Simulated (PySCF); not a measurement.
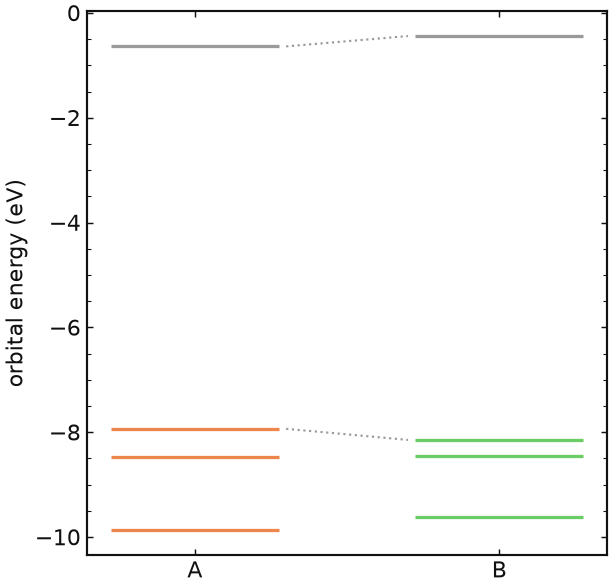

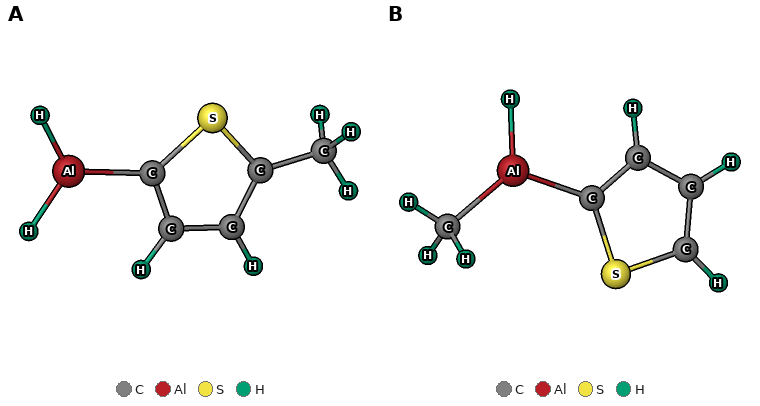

Related molecules: A is C₅H₇AlS, SMILES Cc1cc[c]([AlH2])s1, singlet; B is C₅H₇AlS, SMILES [CH3][AlH][c]1cccs1, singlet. Frontier orbital energies, CAM-B3LYP/def2-SVPD with PySCF 2.14.0, at a GFN2-xTB geometry (no frequency check); drawn are at most three filled levels and, in grey, the LUMO with any level within 0.03 eV of it; dotted lines join the HOMOs and the LUMOs.

### What does the change do to the frontier levels?

From A to B the HOMO falls by 0.21 eV and the LUMO rises by 0.20 eV, so the separation goes from 7.30 to 7.71 eV.

Limits of at least one run: one conformer of a flexible molecule; the tight-binding geometry is rougher than a DFT one and adds to the error.

Time and hardware: of two timed runs behind this (TDDFT CAM-B3LYP/def2-SVPD; inputs of 14 atoms), the shorter took 63 s of wall time and the longer 65 s, on one thread of Arm Neoverse N1. The hosts were shared with other jobs, which can slow a run.
